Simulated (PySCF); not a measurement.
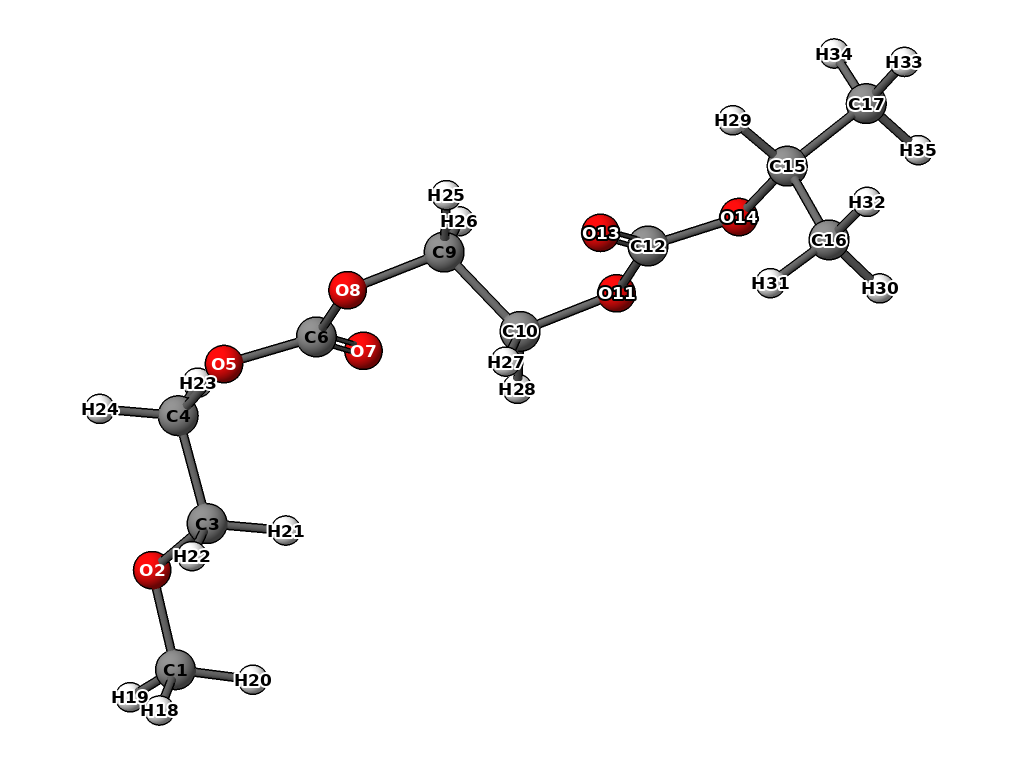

The questions are on isotropic NMR shieldings of the H atoms. The computed structure is the end point of a GFN2-xTB optimisation. No frequency run is at hand to confirm it as a minimum. Method: GIAO OPBE/pcSseg-1 NMR shielding, non-relativistic, gas phase (PySCF 2.14.0).

Give the isotropic NMR shieldings of the H atoms atom by atom.

| atom | σ (ppm) |
| --- | --- |
| H18 | 28.24 |
| H19 | 27.73 |
| H20 | 28.25 |
| H21 | 27.77 |
| H22 | 28.27 |
| H23 | 26.95 |
| H24 | 27.60 |
| H25 | 27.28 |
| H26 | 27.18 |
| H27 | 27.14 |
| H28 | 27.33 |
| H29 | 26.68 |
| H30 | 30.67 |
| H31 | 29.81 |
| H32 | 30.71 |
| H33 | 30.59 |
| H34 | 30.17 |
| H35 | 30.31 |

Cost: the OPBE/pcSseg-1 NMR shielding run behind this (35 atoms in its input) took 51 s of wall time on one thread of Arm Neoverse N1, with a peak memory of 0.56 GiB. The host was shared, so the time is rough.
